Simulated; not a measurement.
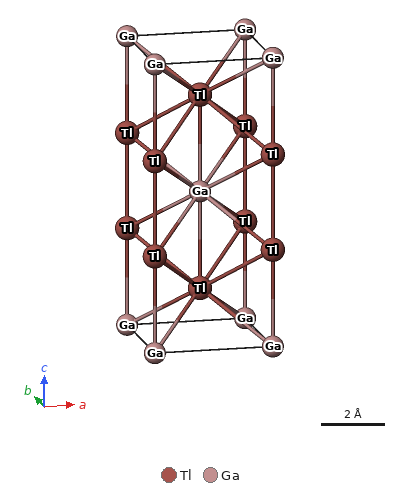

Fig. 1: The structure (ball-and-stick view of the cell 2 times as large as that of the calculation, set on its symmetry axes, seen slightly off an axis). Near neighbours in the crystal (not all of them lie inside the picture): Tl has 5 Ga at 3.18 to 3.21 Å and 5 Tl at 3.16 to 3.21 Å; Ga has 10 Tl at 3.18 to 3.21 Å.

## Single-point calculation, with input and output: Tl2Ga

The run: single-point calculation of Tl2Ga (I4/mmm, 3 atoms in the cell). Method and program: DFT PBE, scalar-relativistic, plane waves, PAW, no spin polarisation.

The structure was built on a prototype by a generator; it need not be a known phase. It belongs to a series of runs on one base structure; here: MoSi2 (C11b) type (I4/mmm, No. 139). Figures and captions count atoms from 1; the log counts them from 0 in places.

The program's output
```
basis.fft_grid_basis auto: the FFT boxes are laid along the combinations [[1, 0, 1], [0, 1, 1], [0, 0, 1]] of the cell's own vectors, 3.905, 3.905 and 5.529 Å long. The dense box has 27×27×40 points. Along the cell's own vectors, as sized, it would have 40×40×40, 2.19 times as many. Of the 16 symmetry operations that the crystal satisfies within crystal.symmetry.tolerance (time reversal apart; of a slab, those that keep its plane) the dense box along the cell's own vectors carries 16, and the one as laid loses 12 of those. basis.fft_grid_basis: typed keeps the cell's own vectors: state it where this run's energies or levels are differenced outside the engine with another run's, or held beside a run that keeps those vectors.
Engine: dft, x86_64-unknown-linux-gnu
Pseudopotentials: kind: paw
Pseudopotential: Tl, paw, valence charge 13, recommended cutoff 420 eV (normal), Tl.paw
Pseudopotential: Ga, paw, valence charge 13, recommended cutoff 420 eV (normal), Ga.paw
Functional definition: PBE
  parameter kappa = 0.804
  parameter beta = 0.06672455060314922
  exchange = pbe_x(kappa = kappa, mu = beta*pi^2/3)
  correlation = pbe_c(beta = beta)
Crystal: 3 atoms, lattice volume = 73.066 Å³
Basis set: ecut = 420 eV, 1453 PW (Γ), FFT grids on a1+a3, a2+a3, a3, exchange–correlation on 54×54×80 points (8 copies of the dense FFT grid, shifted against one another)
Bands: 24, of which v1, the nominal top of the filled ones, is band 20 counted from 1 (19 counted from 0)
Symmetry: 16 space group operations
Space group: I4/mmm (ITA 139), of the structure as read, at distance tolerance 4.2e-5 Å
k-points: 30 of 216
Non-local potential: Tl, projectors of the file, l = 0: 2, l = 1: 2, l = 2: 2, l = 3: 1
Non-local potential: Ga, projectors of the file, l = 0: 2, l = 1: 2, l = 2: 3, l = 3: 1
PAW form: soft (Blöchl's): semilocal exchange-correlation on the pseudo side does not see the compensation charge
PAW one-centre angular grid: Tl, 590 points (default); XC on 64 Gauss nodes
PAW one-centre angular grid: Ga, 590 points (default); XC on 64 Gauss nodes
Initial density: superposition of atomic densities (neutral atoms: chi_scale 0, normalization atom), corrected by the library's trained network
Initial wavefunctions: pseudopotential atomic-orbital guess
Functional: x = pbe(κ = 0.804, μ = 0.2195149727645171), c = pbe(β = 0.06672455060314922)
SCF iter   1: F=—  HF=-26670.837180 eV  |F-HF|=—  |Δ(HF+E_count)|=         —  Δρ=8.95e-4  dr2=6.04e-4  ethr=1.77e-3  ⟨swp⟩=5.9  Hψ=3182  notcnv=0
preconditioner: auto → Kerker (q_TF=auto, 2.457 Å⁻¹)  [metal: Δε(μ)=0.046 eV  Ē_g=13.899 eV  σ=0.100 eV  W_gap=0.25  n_scr=14 (ndim 8)  ℏωp=27.1 eV  f_vac=0.000  D(μ)=1.70/eV (n_scr^D=10)]
SCF iter   2: F=—  HF=-26670.834565 eV  |F-HF|=—  |Δ(HF+E_count)|=   2.62e-3  Δρ=5.68e-4  dr2=2.47e-4  ethr=1.55e-6  ⟨swp⟩=2.2  Hψ=1376  notcnv=0
SCF iter   3: F=—  HF=-26670.834551 eV  |F-HF|=—  |Δ(HF+E_count)|=   1.36e-5  Δρ=1.33e-4  dr2=1.52e-5  ethr=6.34e-7  ⟨swp⟩=3.0  Hψ=1269  notcnv=0
SCF iter   4: F=—  HF=-26670.834557 eV  |F-HF|=—  |Δ(HF+E_count)|=   5.93e-6  Δρ=4.80e-5  dr2=1.78e-6  ethr=3.90e-8  ⟨swp⟩=2.9  Hψ=1297  notcnv=0
SCF iter   5: F=—  HF=-26670.834557 eV  |F-HF|=—  |Δ(HF+E_count)|=   1.28e-7  Δρ=1.31e-5  dr2=1.31e-7  ethr=4.57e-9  ⟨swp⟩=2.8  Hψ=1248  notcnv=0
SCF iter   6: F=-26670.834557 eV  HF=-26670.834557 eV  |F-HF|=8.90e-9  |Δ(HF+E_count)|=   3.33e-9  Δρ=5.32e-6  dr2=1.37e-8  ethr=2.56e-10  ⟨swp⟩=5.3  Hψ=2688  notcnv=0
SCF 1 converged in 6 iterations: F = -26670.834557 eV  dr2 = 1.37e-8
  greatest PAW one-centre occupation: 0.995 electrons in one spin orbital (limit 2), on the Ga atom at site 2 (counted from 0), in its partial waves of l = 2
SCF converged after 6 iterations
Free energy (F): -26670.834557 eV
Harris-Foulkes:  -26670.834557 eV  (|F-HF|=8.90e-9)
Internal energy: -26670.826048 eV  (E = F + TS)
E sigma→0 (E₀):  -26670.830303 eV
Entropy (-TS):   -0.008509 eV (-2.836 meV/atom)
Fermi energy:    10.804785 eV
--- Per-component energies (eV) ---
  E_band       = 3.836389
  E_kinetic    = 784.490686
  E_local      = -3526.604695  (includes V_loc(G=0)·N_el)
  E_nonlocal   = 1055.381319
  E_hartree    = 1492.090798
  E_xc         = -532.037219
  E_vxc        = -344.041002  (∫ρ·V_xc dr)
  E_paw        = -22313.000974  (= ΣΔE_a)
  E_vpaw       = -949.571350  (= ΣTr[D̂ρ^β])
  E_aug_tail   = -0.000060  (compensation charges beyond the density's cutoff)
  E_ewald      = -3631.145902
  E_smearing   = -0.008509  (= −TS)
  E_closure    = -0.000000  (closes the sum)
  Σ components = -26670.834557   (vs F -26670.834557, Δ=0.00e0)
--- Forces (eV/Å), atoms counted from 1 ---
  atom   1  Tl    -0.00000000    -0.00000000    -0.16070179
  atom   2  Tl    -0.00000000    -0.00000000     0.16070179
  atom   3  Ga    -0.00000000     0.00000000     0.00000000
  max |Σ_I F_I| component: 5.55e-17 eV/Å
--- Stress (GPa, compression-positive) ---
        4.937991       0.000000       0.000000
        0.000000       4.937991       0.000000
        0.000000       0.000000       7.640375
  P = ⅓ Tr σ = 5.8388 GPa (58.388 kbar)
--- Band table (eV; the first three rows and the last of 30) ---
  k-point 0: bands = ["-4.0543", "-4.0443", "-4.0431", "-4.0331", "-4.0331", "-1.0148", "-0.8978", "-0.8035", "-0.7700", "-0.7188", "-0.7188", "-0.5944", "-0.5944", "-0.5442", "-0.3072", "0.2208", "7.4464", "7.5265", "11.9542", "12.1913", "13.0256", "13.0256", "13.3725", "13.3725"]
  k-point 1: bands = ["-4.0491", "-4.0434", "-4.0404", "-4.0400", "-4.0363", "-1.0523", "-0.9365", "-0.8121", "-0.8110", "-0.7025", "-0.6706", "-0.6503", "-0.5703", "-0.4715", "-0.2689", "0.8541", "7.6394", "7.7605", "9.8949", "10.1030", "11.6284", "11.9137", "15.8384", "16.4852"]
  k-point 2: bands = ["-4.0624", "-4.0477", "-4.0420", "-4.0338", "-4.0213", "-1.1856", "-0.8531", "-0.8217", "-0.8041", "-0.7399", "-0.6917", "-0.5789", "-0.5656", "-0.4581", "-0.2510", "2.7580", "6.9103", "6.9801", "10.1221", "10.1288", "10.7622", "10.8111", "10.8192", "17.4812"]
  k-point 29: bands = ["-4.0561", "-4.0547", "-4.0413", "-4.0355", "-4.0355", "-1.1345", "-1.0451", "-0.9023", "-0.9023", "-0.8863", "-0.5107", "-0.4074", "-0.3625", "-0.3625", "-0.3226", "1.9649", "2.3076", "9.4245", "10.9712", "10.9712", "15.2751", "16.1575", "17.2380", "17.2854"]
```

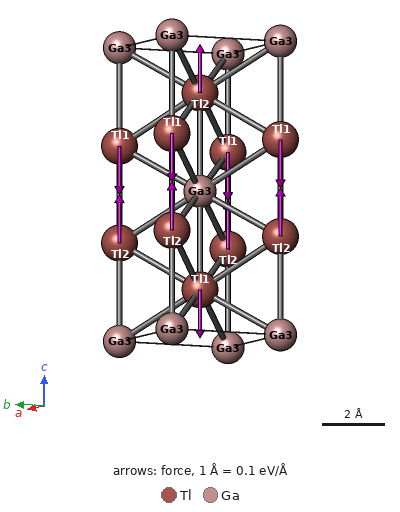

Fig. 2: Forces on the atoms as pink arrows (ball-and-stick view of the cell 2 times as large as that of the calculation, set on its symmetry axes, seen at an oblique angle; atoms are numbered from 1 in the order of the input). The largest act on Tl1, Tl2 (0.16 eV/Å). The geometry is not a stationary point of this energy.

This output came from the following input.

Input
```yaml
crystal:
  lattice:
    - [-1.9527425796, 1.9527425796, 4.7903216405]
    - [1.9527425796, -1.9527425796, 4.7903216405]
    - [1.9527425796, 1.9527425796, -4.7903216405]
  atoms:
    - { symbol: Tl, position: [0.665, 0.665, 0.0] }
    - { symbol: Tl, position: [0.335, 0.335, 0.0] }
    - { symbol: Ga, position: [0.0, 0.0, 0.0] }
basis:
  ecutwfc: 420
kpoints:
  mp_grid: { grid: [6, 6, 6] }
hamiltonian:
  xc: pbe
scf:
  occupations: { method: gaussian, width: 0.1 }
  lower_state_search: "off"
output:
  forces: true
  stress: true
  eigenvalues: true
```

Run as:
```bash
dft run input.yaml --threads 1 --pin off --max-ram 2560MiB --backend cpu --events-out ev --progress --plain --runs-dir out
```

Key numbers

```csv
quantity,value
outcome,converged
space group (tolerance 0.01 Å),I4/mmm (139)
electrons treated,39
free energy,−26670.8346 eV
Fermi energy,10.805 eV
gap on the k-point mesh,none (metallic)
pressure,5.84 GPa
largest force (length of the vector),0.161 eV/Å
hardware,"1 thread of Intel Xeon @ 2.90GHz (Ice Lake), 192 GiB of memory available, shared host"
wall time,2.8 s
peak memory,0.4 GiB
```

Remarks

Spin–orbit coupling is left out, which matters for Tl. The cell is under a pressure of 5.8 GPa at this level, so it is not at its equilibrium volume.
